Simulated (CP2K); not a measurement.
# Core excitations of boron trifluoride at the F K edge

The F K edge of one free molecule of boron trifluoride (BF₃), computed by linear-response time-dependent DFT in CP2K (PBE with 45 % exact exchange, aug-cc-pVTZ basis) at a relaxed geometry; the core level is corrected by the GW2X method. Each line is drawn as a Gaussian of 0.6 eV full width. The dashed line marks the ionisation threshold.

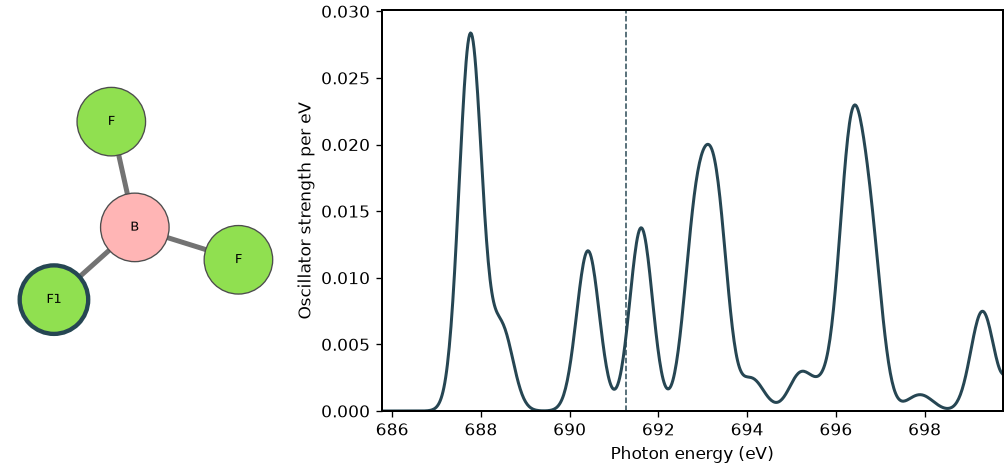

The first maximum lies at 687.8 eV, 3.5 eV below the threshold at 691.3 eV. F1 stands for three atoms with the same bonds; the curves are for one atom. Vibrations and relativity are left out; lines and thresholds can be off by up to about 3 eV. Above the threshold the continuum is cut into single lines by the finite basis, so their positions mean little.

Run time: 20 s on 2 threads of Arm Neoverse V1, shared host (CP2K, core-level spectrum, PBEh(45%), all-electron, BF3, 4 atoms, basis aug-cc-pVTZ).
